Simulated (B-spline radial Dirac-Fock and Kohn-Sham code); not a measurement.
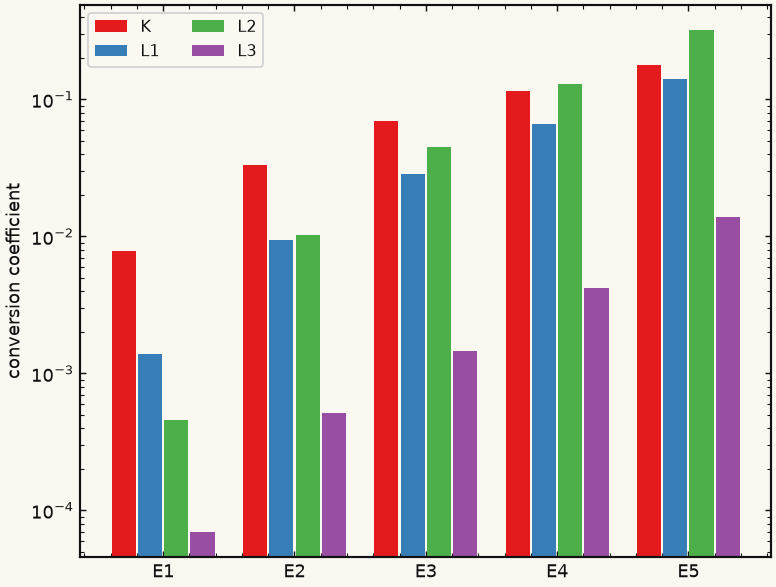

Fig. 1. Internal conversion coefficients by shell for electric multipoles at a transition energy of 1000 keV (K and L shells). System: oganesson (Z = 118). The calculation used a Dirac–Hartree–Slater potential of the neutral atom, no hole, surface-current nucleus (a radial B-spline solver).

Describe what the figure shows.

The shells shown sum to 0.00970 (E1), 0.0533 (E2), 0.144 (E3), 0.316 (E4), 0.655 (E5). The largest bar is K for E1, K for E2, K for E3, L2 for E4, L2 for E5.
